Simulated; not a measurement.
Ligand exchange: C3H7Br + SiH(CH3)2I → C3H7I + SiH(CH3)2Br

Species: C3H7Br (2-bromopropane) `CC(C)Br`, singlet; SiH(CH3)2I, singlet; C3H7I (2-iodopropane) `CC(C)I`, singlet; SiH(CH3)2Br, singlet. The partners trade Br for I: C–Br and Si–I bonds give way to C–I and Si–Br.

Shapes, held fixed at every level: PBE0-D4/def2-TZVP. Programs: an electronic-structure code. The zero-point and thermal change to 298 K, harmonic and unscaled (PBE0-D4/def2-TZVP), is -0.5 kJ/mol.

```csv
level,kind,ΔH(298 K) (kJ/mol),less CCSD(T)/def2-TZVPP
HF/def2-TZVPP,Hartree–Fock,-12.5,+3.6
SPW92/def2-TZVPP,LDA,-12.1,+4.0
PBE0-D4/def2-TZVPP,global hybrid,-12.2,+3.9
r2SCAN0-D4/def2-TZVPP,global hybrid,-13.2,+2.9
MP2/def2-SVP,perturbation theory,-15.3,+0.8
CCSD(T)/def2-SVP,coupled cluster or CI,-14.4,+1.7
CCSD/def2-TZVPP,coupled cluster or CI,-15.5,+0.6
CCSD(T)/def2-TZVPP,coupled cluster or CI,-16.1,0.0
```

The highest level, CCSD(T)/def2-TZVPP, gives ΔH(298 K) = -16.1 kJ/mol; the levels span -16.1 to -12.1. The column of differences is taken from that level and isn't an error. No measured value is set beside it here. For atoms past krypton def2 sets carry core potentials with scalar relativity. Relativity is left out for Br unless named. Correlated rows may include outer-core shells of Br, I, which these sets cover unevenly.

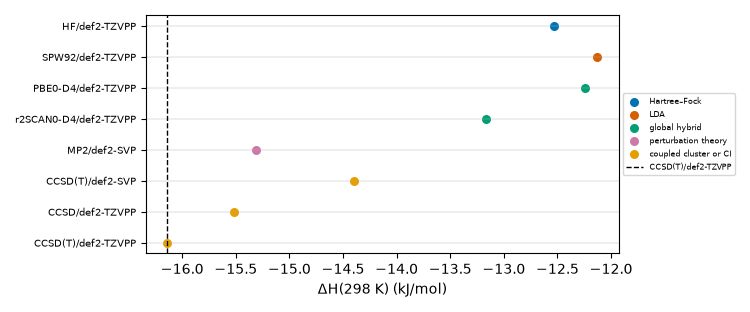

The values of the table, level by level.

Time and hardware: 24 timed runs behind this (inputs of 11 atoms) took 1 s to 3.8 min of wall time each (median 5.5 s), on 4 threads of various Arm Neoverse and Intel Xeon processors (where recorded). Some hosts were shared with other jobs. The program was a development build.
